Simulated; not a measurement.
The calculation used the in-house radial solver at this level: Dirac Kohn-Sham, PBE, spin-unpolarised, spherical densities, point nucleus. The occupation of the 6p shell is varied from Ds⁺ ([Xe] 4f14 5d10 5f14 6s2 6p5 6d9 7s1 (6p1/2: 2, 6p3/2: 3, 6d3/2: 4, 6d5/2: 5)) to Ds ([Rn] 5f14 6d9 7s1 (6d3/2: 4, 6d5/2: 5)), with spherical fractional occupations. Wanted, and plotted below: the total energy less the straight line between the end points, and the eigenvalue of 6p3/2 (the dashed line is minus the energy to take the whole electron out).

The curve is convex (below the straight line), with the largest deviation among the points computed, −1.44 eV, at 0.5. The end points differ by 50.7 eV, the energy to take the electron out. The eigenvalue, which is the slope of the energy (Janak's theorem), moves from −56.6 eV at 0 to −45.1 eV at 1; for a straight line it would stay constant, and a parabola would sag by an eighth of this change, scaled to a whole electron, 1.43 eV. Convexity is the mark of the delocalisation error, which puts fractional charges too low; for p, d and f shells the spherical spreading of the fraction adds to it. The shell lies under occupied ones, so the straight line is a guide here rather than an exact condition.

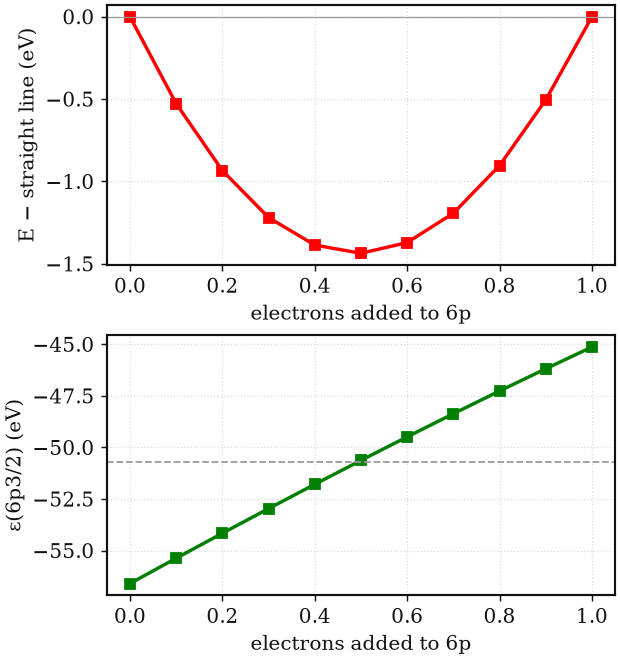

Cost: 11 timed runs behind this took 0.25 to 0.26 s of wall time each (median 0.26 s), on one thread (processor not recorded).
